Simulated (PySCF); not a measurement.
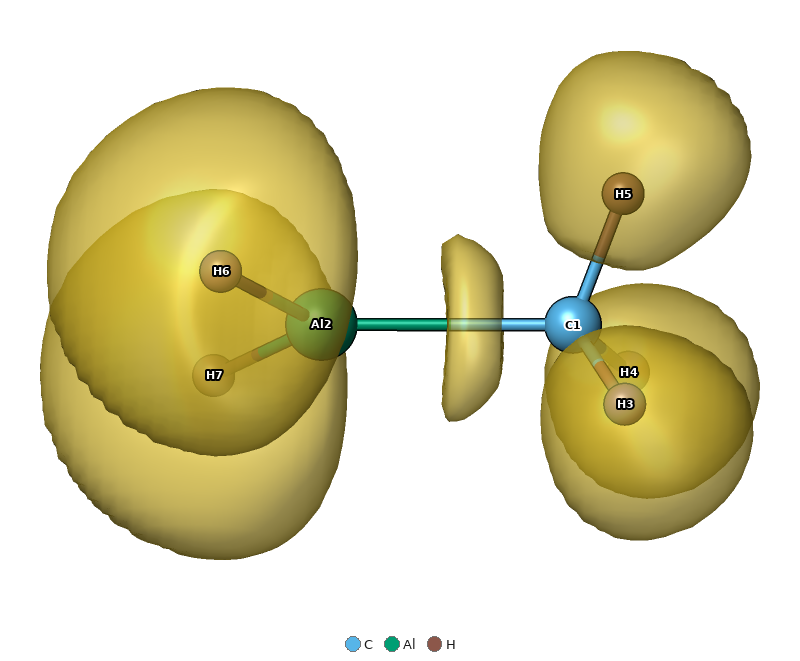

Figure. CH5Al (SMILES [CH3][AlH2]). Isosurface of the electron localisation function at 0.85 (yellow), seen from one side. Only the valence region is drawn (cores and ρ < 0.01 e/Å³ removed).

Geometry: PBE0-D3(BJ)/ma-def2-SVP.

Method: DFT single point, gas phase, functional B3LYP in PySCF.

```xyz
7

C    -0.0374   -0.0044   -0.9035
Al    0.0564   -0.0174    1.0503
H     0.7057    0.6895   -1.3336
H     0.1228   -0.9962   -1.3548
H    -1.0234    0.3609   -1.2417
H    -0.0572    1.3530    1.8569
H     0.2380   -1.3757    1.8646
```

**What do the ELF domains correspond to?**

The surface consists of one region between bonded Al–C atoms (shared pairs) and five regions around hydrogen nuclei.

Values along some short contacts:
C–Al (1.96 Å): the ELF peaks at about 0.95 between the atoms; a shared but strongly polarised pair. C–H (1.10 Å): the ELF climbs to about 1 towards the hydrogen, as it does in any bond to H; an ordinary covalent bond to hydrogen.

Run time: the PySCF run behind this (7 atoms in its input) took 2.2 s on one thread of AMD EPYC 7B13, with a peak memory of 0.44 GiB. The host was shared with other jobs.
